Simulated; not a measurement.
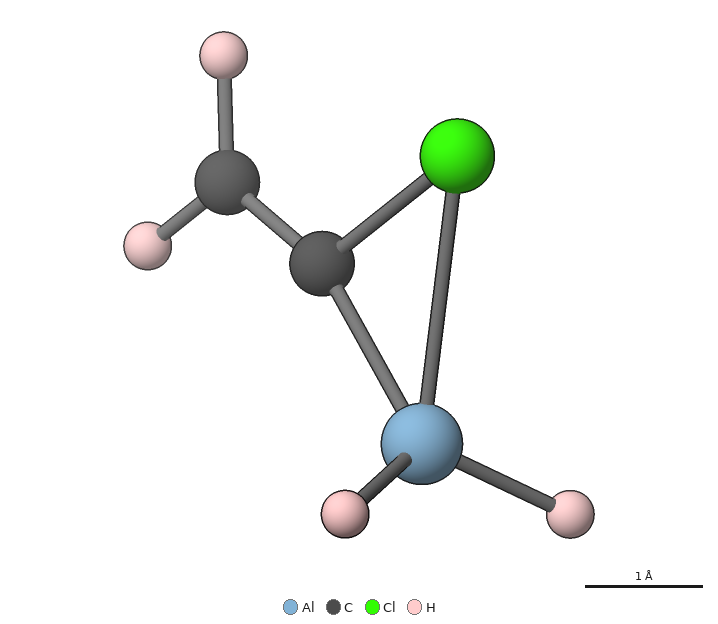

Source: calculation with the program.

Rendered structure (ball-and-stick style).

What does the picture show?

It has 8 atoms: 2 carbon, 4 hydrogen, 1 aluminium and 1 chlorine (C₂H₄AlCl). The point group is Cs. Coordination, clear cases only: 1 C trigonal planar.

Cost: the PBE0-D4/def2-TZVP run behind this (8 atoms in its input) took 30 s (wall time) on 2 threads of Arm Neoverse V1. The host was shared with other jobs. The program was a development build.
